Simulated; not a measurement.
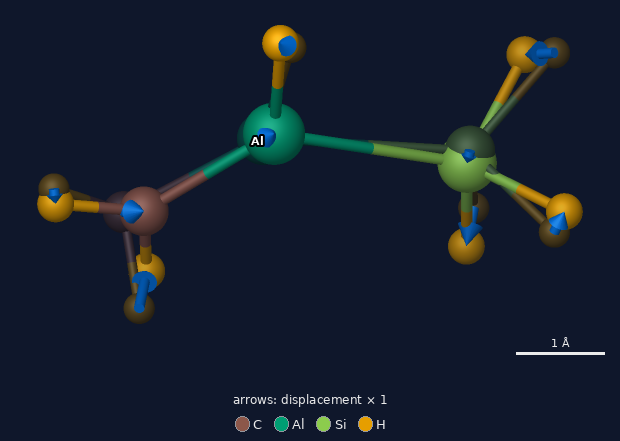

A relaxation of CH6AlSi (charge −1). The starting structure is drawn faded, the final one solid; blue arrows show the displacements, at their true length. The two geometries are superimposed by the best rigid fit.

The picture is a ball-and-stick view, seen from a free direction.

Computed with RKS PBE0-D4/def2-TZVPD.

Input
```yaml
crystal:
  periodic: [false, false, false]
  atoms:
    - {symbol: C, position_ang: [-1.170290, 0.914150, -1.815090]}
    - {symbol: Al, position_ang: [0.017670, 0.823340, -0.337020]}
    - {symbol: Si, position_ang: [0.845860, -1.080150, 1.010420]}
    - {symbol: H, position_ang: [-2.147640, 0.537430, -1.416530]}
    - {symbol: H, position_ang: [-1.347690, 2.000630, -1.999650]}
    - {symbol: H, position_ang: [0.823420, 1.997660, 0.547090]}
    - {symbol: H, position_ang: [2.255860, -1.408780, 1.402830]}
    - {symbol: H, position_ang: [0.534660, -2.362990, 0.292000]}
    - {symbol: H, position_ang: [0.188170, -1.421290, 2.315950]}
basis:
  gaussian: {orbitals: def2-TZVPD}
total_charge: -1
hamiltonian: {xc: pbe0, dispersion: d4}
relax: {f_tol: 0.005, max_steps: 200}
```

Command:
```bash
dft run in.yaml --threads 2 --pin off --events-out ev --progress --plain --max-ram 4352MiB
```

Q: Atoms of which element are displaced furthest, and by how much?

A: Hydrogen: up to 0.84 Å, against 0.37 Å for carbon.

Q: Describe the change and its energy.

A: After 15 accepted moves (17 points after the start) the energy has fallen by 79.9 kJ/mol. Largest force component: 1.3 eV/Å at the start, 0.0019 eV/Å at the end. The line search rejected the trial steps at points 10, 13 of the run, counted from 0. The largest move after the best rigid fit is that of H4, 0.84 Å. By element the largest moves are H 0.84 Å, C 0.37 Å, Al 0.33 Å, Si 0.15 Å. Among the contacts that change: C1–Al2 1.898 → 1.832 Å, Al2–H6 1.676 → 1.622 Å, C1–H4 1.121 → 1.092 Å, Si3–H7 1.500 → 1.510 Å. Bond angles that change, for instance: Al2–C1–H5 105.9° → 125.1°, Al2–C1–H4 104.6° → 122.8°, Si3–Al2–H6 95.2° → 112.8°.

Timing: the PBE0-D4/def2-TZVPD relaxation behind this (9 atoms in its input) needed 90 s of wall time on 2 threads of Arm Neoverse V1. The host was shared, so the time is rough. The program was a development build.
